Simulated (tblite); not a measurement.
**Geometry relaxation, with input and output: CH8BNSSi (part 1 of 4)**

CH8BNSSi, SMILES CSBN[SiH3], computed with GFN2-xTB geometry optimisation, gas phase (tblite 0.8.0).

It belongs to a series of runs on one base structure; here: H on B replaced by NHSiH3.

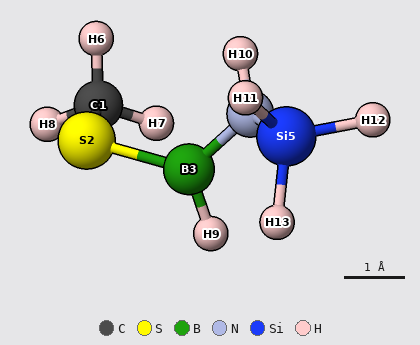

*The input geometry (ball-and-stick view, seen at a tilt; atoms are numbered from 1 in the order of the input).*

### Summary

| quantity | value |
| --- | --- |
| outcome | converged |
| total energy | −419.7529 eV |
| hardware | 1 CPU thread, shared host |
| wall time | 0.52 s |
| peak memory | 0.18 GiB |

### Input file
```
{"job": {"kind": "relax", "xc": "GFN2-xTB", "basis": "xTB"}, "charge": 0, "multiplicity": 1}
C     -2.810800    -0.152400    -0.308700
S     -1.447000    -1.332300    -0.176700
B      0.119900    -0.375400    -0.593200
N      0.882300     0.494400     0.343300
Si     2.585600     0.076900     0.547000
H     -3.074100     0.138400     0.740100
H     -2.521000     0.761300    -0.872500
H     -3.694300    -0.653000    -0.738700
H      0.338400    -0.244500    -1.758000
H      0.385000     0.765400     1.215000
H      2.885300    -0.819300     1.643500
H      3.332400     1.350100     0.625300
H      3.014100    -0.592800    -0.684200
```

The first line tells a small driver script what to run in tblite; the rest is the geometry in Å.

Launch command:
```bash
OMP_NUM_THREADS=1 python <driver script> task.json out
```

### What the program printed
```
step      E/eV     max force
  0    -418.59866    2.228
  1    -418.78231    1.292
  2    -418.87888    1.161
  3    -418.92046    0.747
  4    -418.97216    0.388
  5    -418.98373    0.371
  6    -418.99839    0.386
  7    -419.01364    0.459
  8    -419.03509    0.525
  9    -419.05024    0.346
 10    -419.06243    0.276
 11    -419.07143    0.263
 12    -419.07993    0.362
 13    -419.08810    0.275
 14    -419.09490    0.286
 15    -419.10347    0.319
 16    -419.11742    0.461
 17    -419.13608    0.598
 18    -419.15523    0.501
 19    -419.17406    0.372
 20    -419.19264    0.450
 21    -419.21161    0.493
 22    -419.23531    0.483
 23    -419.26013    0.488
 24    -419.28458    0.680
 25    -419.30326    0.714
 26    -419.34164    0.801
 27    -419.37607    0.654
 28    -419.40642    0.420
 29    -419.42035    0.322
 30    -419.43785    0.320
 31    -419.44893    0.294
 32    -419.46227    0.414
 33    -419.47565    0.417
 34    -419.49120    0.428
 35    -419.51598    0.408
 36    -419.53635    0.437
 37    -419.55913    0.389
 38    -419.57266    0.361
 39    -419.58258    0.355
 40    -419.59092    0.619
 41    -419.60493    0.314
 42    -419.62046    0.272
 43    -419.62672    0.300
 44    -419.63459    0.253
 45    -419.64702    0.228
 46    -419.65335    0.242
 47    -419.65710    0.180
 48    -419.65979    0.206
 49    -419.66268    0.174
 50    -419.66818    0.192
 51    -419.67510    0.285
 52    -419.68359    0.359
 53    -419.69303    0.358
 54    -419.70496    0.285
 55    -419.71729    0.216
 56    -419.72538    0.179
 57    -419.72941    0.139
 58    -419.73181    0.138
 59    -419.73367    0.142
 60    -419.73528    0.131
 61    -419.73706    0.116
 62    -419.73853    0.082
 63    -419.74008    0.087
 64    -419.74078    0.084
 65    -419.74186    0.088
 66    -419.74290    0.087
 67    -419.74363    0.064
 68    -419.74422    0.068
 69    -419.74496    0.080
 70    -419.74588    0.078
 71    -419.74680    0.063
 72    -419.74745    0.051
 73    -419.74789    0.049
 74    -419.74831    0.068
 75    -419.74885    0.055
 76    -419.74944    0.055
 77    -419.74997    0.054
 78    -419.75038    0.042
 79    -419.75067    0.049
 80    -419.75095    0.046
 81    -419.75129    0.059
 82    -419.75172    0.069
 83    -419.75212    0.063
 84    -419.75237    0.049
 85    -419.75250    0.028
 86    -419.75259    0.024
 87    -419.75267    0.024
 88    -419.75271    0.022
 89    -419.75274    0.018
 90    -419.75277    0.016
 91    -419.75282    0.019
 92    -419.75288    0.017
 93    -419.75292    0.010
 94    -419.75293    0.009
```

### Trajectory as extended XYZ (Å, eV, eV/Å), 61 of the 95 frames kept, from step=0 to step=94
```
13
Properties=species:S:1:pos:R:3:forces:R:3 step=0 energy=-418.59866
C    -2.8108   -0.1524   -0.3087   -0.5880   1.0700   0.6240
S    -1.4470   -1.3323   -0.1767    0.6730  -0.3480   0.1130
B     0.1199   -0.3754   -0.5932    0.1890   2.1010   0.6630
N     0.8823    0.4944    0.3433   -1.2040  -1.8190  -0.4550
Si    2.5856    0.0769    0.5470    0.0670   0.6710  -0.6990
H    -3.0741    0.1384    0.7401    0.1540  -0.0670  -0.8230
H    -2.5210    0.7613   -0.8725   -0.2470  -0.7860   0.2660
H    -3.6943   -0.6530   -0.7387    0.6180   0.2380   0.0020
H     0.3384   -0.2445   -1.7580    0.2670  -0.3580   0.5650
H     0.3850    0.7654    1.2150    0.5400  -0.4560  -0.7960
H     2.8853   -0.8193    1.6435   -0.1240  -0.1060   0.3550
H     3.3324    1.3501    0.6253   -0.2590  -0.1470   0.1660
H     3.0141   -0.5928   -0.6842   -0.0850   0.0080   0.0190
13
Properties=species:S:1:pos:R:3:forces:R:3 step=2 energy=-418.87888
C    -2.8253   -0.1281   -0.2911    0.3050  -0.3450  -0.0440
S    -1.4253   -1.3371   -0.1724    0.0550   0.3400   0.0730
B     0.1134   -0.3039   -0.5796   -0.9700   0.0870  -0.6320
N     0.8536    0.4307    0.3337    0.6860  -0.1990   0.4560
Si    2.5844    0.0967    0.5233   -0.0570  -0.1020  -0.0960
H    -3.0714    0.1404    0.7197   -0.1270   0.2430   0.3300
H    -2.5287    0.7374   -0.8660    0.0150   0.0190  -0.1140
H    -3.6704   -0.6433   -0.7389    0.1470   0.0230  -0.0910
H     0.3511   -0.2592   -1.7339    0.3020  -0.2000   0.2440
H     0.4034    0.7458    1.1875    0.0650  -0.3130  -0.0180
H     2.8776   -0.8182    1.6527   -0.2500   0.2800  -0.1090
H     3.3222    1.3484    0.6326   -0.1480   0.1890   0.1360
H     3.0110   -0.5928   -0.6853   -0.0230  -0.0210  -0.1350
13
Properties=species:S:1:pos:R:3:forces:R:3 step=3 energy=-418.92046
C    -2.8233   -0.1287   -0.2883    0.3220  -0.3250  -0.0020
S    -1.4201   -1.3326   -0.1704   -0.0340   0.3450   0.0820
B     0.0965   -0.2884   -0.5871   -0.6930   0.0290  -0.2770
N     0.8589    0.4149    0.3391    0.4710  -0.2160   0.0750
Si    2.5833    0.0990    0.5171    0.0820  -0.1850   0.0180
H    -3.0728    0.1447    0.7210   -0.1190   0.2210   0.3110
H    -2.5300    0.7329   -0.8665    0.0530   0.0970  -0.1380
H    -3.6633   -0.6410   -0.7404    0.0430  -0.0520  -0.1050
H     0.3585   -0.2654   -1.7253    0.2940  -0.1440  -0.0110
H     0.4081    0.7369    1.1817   -0.0360  -0.2370   0.2320
H     2.8720   -0.8135    1.6528   -0.2360   0.2930  -0.1400
H     3.3178    1.3511    0.6362   -0.1370   0.2000   0.1180
H     3.0101   -0.5932   -0.6877   -0.0090  -0.0260  -0.1640
13
Properties=species:S:1:pos:R:3:forces:R:3 step=5 energy=-418.98373
C    -2.8103   -0.1355   -0.2786   -0.0620   0.1080   0.0300
S    -1.4115   -1.3112   -0.1610   -0.1270   0.1000   0.1480
B     0.0468   -0.2491   -0.6016    0.2250  -0.1120   0.0380
N     0.8714    0.3685    0.3443   -0.1470   0.0050  -0.1240
Si    2.5909    0.0966    0.5048    0.1530  -0.0730  -0.0210
H    -3.0796    0.1614    0.7305   -0.0350   0.0840  -0.0050
H    -2.5303    0.7261   -0.8721    0.0620   0.0460  -0.0190
H    -3.6470   -0.6400   -0.7476    0.0020  -0.1040  -0.0010
H     0.3865   -0.2838   -1.7133    0.1310  -0.0360  -0.2010
H     0.4184    0.7062    1.1803    0.0220  -0.2570   0.2660
H     2.8506   -0.7919    1.6485   -0.1230   0.1320   0.0060
H     3.3016    1.3646    0.6488   -0.1390   0.1240   0.0590
H     3.0081   -0.5951   -0.7009    0.0390  -0.0180  -0.1760
13
Properties=species:S:1:pos:R:3:forces:R:3 step=6 energy=-418.99839
C    -2.8083   -0.1344   -0.2753   -0.2230   0.2230  -0.0210
S    -1.4145   -1.3015   -0.1532   -0.0310  -0.0140   0.1420
B     0.0409   -0.2447   -0.6054    0.3470  -0.1550  -0.0670
N     0.8691    0.3588    0.3437    0.0320   0.0520  -0.0200
Si    2.5993    0.0925    0.5016   -0.1000   0.1140  -0.1890
H    -3.0828    0.1689    0.7336   -0.0290   0.0590  -0.0960
H    -2.5279    0.7266   -0.8745    0.0270  -0.0020   0.0340
H    -3.6432   -0.6438   -0.7497    0.0490  -0.0410   0.0620
H     0.3985   -0.2897   -1.7177    0.0390  -0.0250  -0.0660
H     0.4223    0.6888    1.1887    0.0460  -0.2880   0.1760
H     2.8405   -0.7811    1.6471   -0.0620   0.0090   0.1310
H     3.2925    1.3728    0.6542   -0.1410   0.0610   0.0330
H     3.0090   -0.5963   -0.7108    0.0470   0.0080  -0.1200
13
Properties=species:S:1:pos:R:3:forces:R:3 step=8 energy=-419.03509
C    -2.8168   -0.1181   -0.2697   -0.1720   0.1510  -0.0910
S    -1.4235   -1.2765   -0.1233    0.2150  -0.0870   0.0540
B     0.0507   -0.2499   -0.6193    0.2710  -0.1770  -0.0610
N     0.8666    0.3421    0.3433    0.2730   0.0260   0.0840
Si    2.6137    0.0899    0.4806   -0.3700   0.2940  -0.2280
H    -3.0945    0.1935    0.7361   -0.0840   0.0670  -0.1530
H    -2.5199    0.7302   -0.8791   -0.0710   0.0110   0.0500
H    -3.6323   -0.6564   -0.7504    0.0200   0.1110   0.1160
H     0.4311   -0.3063   -1.7349   -0.1230  -0.0170   0.1960
H     0.4362    0.6209    1.2213    0.0680  -0.3170  -0.1080
H     2.8105   -0.7527    1.6523    0.0410  -0.0870   0.1330
H     3.2587    1.3979    0.6696   -0.1160  -0.0720  -0.0510
H     3.0152   -0.5979   -0.7440    0.0480   0.0990   0.0590
13
Properties=species:S:1:pos:R:3:forces:R:3 step=9 energy=-419.05024
C    -2.8236   -0.1078   -0.2689   -0.0010   0.0200  -0.0760
S    -1.4240   -1.2664   -0.1083    0.2300  -0.0390   0.0100
B     0.0625   -0.2574   -0.6249    0.1220  -0.1530   0.0220
N     0.8688    0.3361    0.3438    0.2270  -0.0210   0.0520
Si    2.6144    0.0937    0.4676   -0.2690   0.2050  -0.0680
H    -3.1017    0.2063    0.7342   -0.1070   0.0790  -0.1260
H    -2.5174    0.7331   -0.8805   -0.0980   0.0510   0.0150
H    -3.6280   -0.6605   -0.7485   -0.0320   0.1420   0.0910
H     0.4434   -0.3139   -1.7407   -0.1440  -0.0180   0.2250
H     0.4438    0.5830    1.2349    0.0500  -0.2870  -0.1860
H     2.7975   -0.7410    1.6567    0.0650  -0.0350   0.0010
H     3.2407    1.4082    0.6754   -0.0860  -0.0810  -0.0860
H     3.0192   -0.5965   -0.7583    0.0420   0.1380   0.1260
13
Properties=species:S:1:pos:R:3:forces:R:3 step=11 energy=-419.07143
C    -2.8283   -0.0961   -0.2706    0.2120  -0.1070   0.0000
S    -1.4143   -1.2552   -0.0901    0.0270   0.0440   0.0050
B     0.0818   -0.2735   -0.6265   -0.1310  -0.0800   0.1170
N     0.8780    0.3262    0.3431   -0.0590  -0.0730  -0.0790
Si    2.6072    0.1053    0.4528    0.1730  -0.0720   0.1850
H    -3.1160    0.2257    0.7253   -0.0700   0.0680  -0.0510
H    -2.5197    0.7402   -0.8824   -0.0740   0.0870  -0.0560
H    -3.6258   -0.6583   -0.7423   -0.0760   0.0890   0.0030
H     0.4508   -0.3240   -1.7377   -0.0840  -0.0280   0.0660
H     0.4544    0.5233    1.2426   -0.0380  -0.1710  -0.0630
H     2.7860   -0.7273    1.6589    0.0860   0.0490  -0.1690
H     3.2153    1.4172    0.6772   -0.0080   0.0420  -0.0950
H     3.0262   -0.5867   -0.7680    0.0430   0.1510   0.1380
13
Properties=species:S:1:pos:R:3:forces:R:3 step=13 energy=-419.08810
C    -2.8201   -0.0909   -0.2723    0.0340   0.0170   0.0030
S    -1.4039   -1.2439   -0.0727   -0.2240  -0.0340   0.0750
B     0.0873   -0.2907   -0.6226   -0.1540   0.0080   0.0310
N     0.8852    0.3092    0.3388   -0.1070  -0.0890   0.0070
Si    2.6107    0.1134    0.4502    0.2180  -0.0630   0.1550
H    -3.1329    0.2477    0.7125    0.0530   0.0110  -0.0250
H    -2.5276    0.7507   -0.8876   -0.0030   0.0100  -0.0580
H    -3.6268   -0.6487   -0.7364    0.0090   0.0270  -0.0420
H     0.4511   -0.3359   -1.7283   -0.0480  -0.0360  -0.1180
H     0.4611    0.4569    1.2443   -0.0800  -0.0650   0.0600
H     2.7829   -0.7134    1.6509    0.1400  -0.0360  -0.0480
H     3.1924    1.4292    0.6720    0.0640   0.1660  -0.0680
H     3.0363   -0.5668   -0.7665    0.0960   0.0830   0.0280
13
Properties=species:S:1:pos:R:3:forces:R:3 step=14 energy=-419.09490
C    -2.8156   -0.0882   -0.2730   -0.1020   0.0960  -0.0220
S    -1.4044   -1.2393   -0.0627   -0.2570  -0.0800   0.0960
B     0.0851   -0.2979   -0.6210   -0.0850   0.0380  -0.0290
N     0.8869    0.2988    0.3376   -0.0350  -0.1170   0.0760
Si    2.6171    0.1157    0.4523    0.0740   0.0480   0.0560
H    -3.1394    0.2583    0.7062    0.0960  -0.0050  -0.0090
H    -2.5312    0.7555   -0.8914    0.0350  -0.0310  -0.0470
H    -3.6266   -0.6435   -0.7347    0.0410   0.0080  -0.0520
H     0.4505   -0.3426   -1.7264   -0.0690  -0.0330  -0.1270
H     0.4624    0.4245    1.2464   -0.0690  -0.0310   0.0660
H     2.7846   -0.7077    1.6462    0.1740  -0.1070   0.0670
H     3.1832    1.4389    0.6682    0.0730   0.1660  -0.0560
H     3.0432   -0.5558   -0.7655    0.1230   0.0500  -0.0190
13
Properties=species:S:1:pos:R:3:forces:R:3 step=16 energy=-419.11742
C    -2.8099   -0.0732   -0.2782   -0.3400   0.1900  -0.0760
S    -1.4236   -1.2316   -0.0260   -0.1020  -0.0620   0.0520
B     0.0731   -0.3186   -0.6174    0.0960   0.0150  -0.1140
N     0.8907    0.2568    0.3407    0.1240  -0.2130   0.2050
Si    2.6387    0.1292    0.4627   -0.3170   0.2750  -0.1920
H    -3.1520    0.2907    0.6871    0.1210   0.0160   0.0760
H    -2.5393    0.7684   -0.9072    0.1480  -0.0890  -0.0380
H    -3.6247   -0.6266   -0.7342    0.0100  -0.0450  -0.0980
H     0.4398   -0.3649   -1.7280   -0.1760  -0.0050  -0.0170
H     0.4610    0.3240    1.2557    0.0110   0.0410   0.0300
H     2.8058   -0.7001    1.6377    0.2370  -0.1840   0.2590
H     3.1613    1.4797    0.6512    0.0340   0.0540  -0.0150
H     3.0746   -0.5171   -0.7619    0.1540   0.0070  -0.0710
13
Properties=species:S:1:pos:R:3:forces:R:3 step=17 energy=-419.13608
C    -2.8117   -0.0572   -0.2848   -0.3650   0.1580  -0.0790
S    -1.4453   -1.2282    0.0053    0.0590   0.0470  -0.0390
B     0.0635   -0.3368   -0.6144    0.1610  -0.0430  -0.0880
N     0.8940    0.2162    0.3478    0.1670  -0.2630   0.2160
Si    2.6525    0.1460    0.4717   -0.4710   0.2660  -0.2560
H    -3.1583    0.3172    0.6726    0.0890   0.0580   0.1330
H    -2.5427    0.7779   -0.9225    0.2190  -0.1060  -0.0400
H    -3.6247   -0.6124   -0.7370   -0.0650  -0.0770  -0.1340
H     0.4226   -0.3830   -1.7312   -0.2360   0.0240   0.0730
H     0.4579    0.2434    1.2633    0.0800   0.0830   0.0190
H     2.8346   -0.7005    1.6352    0.2420  -0.0990   0.2290
H     3.1468    1.5164    0.6338   -0.0230  -0.0560   0.0250
H     3.1065   -0.4823   -0.7576    0.1420   0.0070  -0.0610
13
Properties=species:S:1:pos:R:3:forces:R:3 step=19 energy=-419.17406
C    -2.8296   -0.0254   -0.2998   -0.0920  -0.0480  -0.0090
S    -1.4827   -1.2196    0.0527    0.1750   0.2640  -0.1960
B     0.0529   -0.3726   -0.6068    0.0600  -0.1250   0.0820
N     0.9018    0.1336    0.3680    0.0510  -0.2260   0.0500
Si    2.6584    0.1817    0.4825   -0.1970  -0.0960  -0.1090
H    -3.1631    0.3641    0.6542   -0.0230   0.1050   0.0900
H    -2.5362    0.7891   -0.9520    0.2220  -0.1100  -0.0240
H    -3.6324   -0.5911   -0.7506   -0.1670  -0.0450  -0.1250
H     0.3751   -0.4103   -1.7348   -0.2150   0.0720   0.1230
H     0.4544    0.1166    1.2776    0.1510   0.1000   0.0870
H     2.9030   -0.7051    1.6364    0.1470   0.2610  -0.0950
H     3.1246    1.5753    0.6031   -0.1510  -0.2010   0.0980
H     3.1695   -0.4195   -0.7482    0.0380   0.0510   0.0280
13
Properties=species:S:1:pos:R:3:forces:R:3 step=20 energy=-419.19264
C    -2.8419   -0.0126   -0.3054    0.0800  -0.1170   0.0200
S    -1.4913   -1.2075    0.0665    0.0790   0.2520  -0.1840
B     0.0524   -0.3883   -0.6032   -0.0550  -0.1180   0.1640
N     0.9070    0.0937    0.3781   -0.0690  -0.1560  -0.0130
Si    2.6527    0.1941    0.4796    0.1300  -0.2530   0.0210
H    -3.1656    0.3861    0.6507   -0.0580   0.0720  -0.0300
H    -2.5260    0.7892   -0.9638    0.1460  -0.1090   0.0000
H    -3.6388   -0.5858   -0.7597   -0.1460   0.0240  -0.0650
H     0.3530   -0.4195   -1.7331   -0.1520   0.0900   0.0570
H     0.4591    0.0688    1.2870    0.1570   0.0820   0.0950
H     2.9309   -0.6984    1.6364    0.0960   0.3800  -0.2220
H     3.1097    1.5924    0.5960   -0.1920  -0.2100   0.1060
H     3.1946   -0.3955   -0.7468   -0.0160   0.0640   0.0500
13
Properties=species:S:1:pos:R:3:forces:R:3 step=22 energy=-419.23531
C    -2.8654    0.0192   -0.3182    0.2420  -0.1060  -0.0130
S    -1.5086   -1.1578    0.1058   -0.2800  -0.0240   0.0230
B     0.0447   -0.4353   -0.5877   -0.1290   0.0080   0.2250
N     0.9233   -0.0292    0.4042    0.0300   0.0100  -0.0980
Si    2.6510    0.2165    0.4672    0.3250  -0.3240   0.1500
H    -3.1843    0.4572    0.6298   -0.0640  -0.0610  -0.2860
H    -2.4975    0.7853   -0.9948   -0.0320  -0.0780   0.0370
H    -3.6567   -0.5647   -0.7815   -0.0170   0.1630   0.0860
H     0.2971   -0.4460   -1.7226   -0.0330   0.1460  -0.0750
H     0.4872   -0.0879    1.3180    0.1830   0.0540   0.0650
H     2.9999   -0.6491    1.6232    0.0870   0.3620  -0.1880
H     3.0439    1.6327    0.5857   -0.2390  -0.1690   0.1010
H     3.2610   -0.3242   -0.7468   -0.0750   0.0190  -0.0260
13
Properties=species:S:1:pos:R:3:forces:R:3 step=24 energy=-419.28458
C    -2.8768    0.0484   -0.3367    0.0540   0.0490  -0.1280
S    -1.5420   -1.1013    0.1520   -0.3640  -0.4280   0.3830
B     0.0278   -0.4909   -0.5536   -0.0050   0.1730   0.0170
N     0.9545   -0.1774    0.4314    0.1920   0.1100  -0.2560
Si    2.6593    0.2228    0.4569    0.0110  -0.0530  -0.1030
H    -3.2134    0.5377    0.5811   -0.0200  -0.1070  -0.2820
H    -2.4656    0.7735   -1.0283   -0.0970   0.0690  -0.0690
H    -3.6806   -0.5240   -0.8001    0.0970   0.1450   0.1110
H     0.2228   -0.4640   -1.7047    0.0320   0.1890   0.0530
H     0.5412   -0.2683    1.3522    0.1940   0.0170   0.0880
H     3.0924   -0.5620    1.5961    0.2230  -0.0220   0.2960
H     2.9431    1.6594    0.5823   -0.2460  -0.0570   0.0840
H     3.3329   -0.2370   -0.7464   -0.0720  -0.0870  -0.1940
13
Properties=species:S:1:pos:R:3:forces:R:3 step=25 energy=-419.30326
C    -2.8834    0.0805   -0.3557   -0.0410   0.1440  -0.0670
S    -1.5826   -1.0612    0.2163   -0.1080  -0.3650   0.3170
B     0.0158   -0.5408   -0.5271   -0.0490   0.1660   0.1250
N     0.9851   -0.3056    0.4475    0.2060   0.1220   0.0760
Si    2.6734    0.2325    0.4453   -0.5130   0.1000  -0.2770
H    -3.2445    0.6140    0.5291    0.0590  -0.1200  -0.2570
H    -2.4458    0.7731   -1.0624   -0.0720   0.0820  -0.1040
H    -3.6951   -0.4846   -0.8104    0.1030   0.0510   0.0350
H     0.1674   -0.4838   -1.6916    0.0300   0.1990   0.2620
H     0.5912   -0.4587    1.3876    0.4760   0.1440  -0.5120
H     3.1715   -0.4879    1.5810    0.3100  -0.1970   0.5370
H     2.8437    1.6964    0.5778   -0.2680  -0.2210   0.0420
H     3.3990   -0.1573   -0.7551   -0.1340  -0.1040  -0.1750
13
Properties=species:S:1:pos:R:3:forces:R:3 step=27 energy=-419.37607
C    -2.8794    0.0878   -0.3769   -0.1020   0.1230  -0.1690
S    -1.6224   -1.0577    0.2537    0.2250  -0.2880   0.3170
B    -0.0125   -0.5481   -0.4840    0.0670  -0.0090   0.1030
N     1.0209   -0.3947    0.4514   -0.0630   0.2430  -0.6040
Si    2.6681    0.2080    0.4230   -0.1220   0.0590   0.0490
H    -3.2614    0.6441    0.4673    0.0410   0.1660   0.1930
H    -2.4208    0.7544   -1.0873    0.0310   0.1690  -0.2440
H    -3.7110   -0.4438   -0.8189    0.0200  -0.2330  -0.1820
H     0.1092   -0.4533   -1.6544    0.0140   0.1960   0.3530
H     0.6769   -0.5118    1.3924    0.0790  -0.1180   0.2080
H     3.2672   -0.4082    1.5870    0.1340  -0.2050   0.2870
H     2.7412    1.6618    0.6000   -0.2160   0.0620  -0.0360
H     3.4196   -0.1217   -0.7712   -0.1080  -0.1650  -0.2730
```

Hardware used: one thread of Arm Neoverse V1. The machine was shared with other jobs.
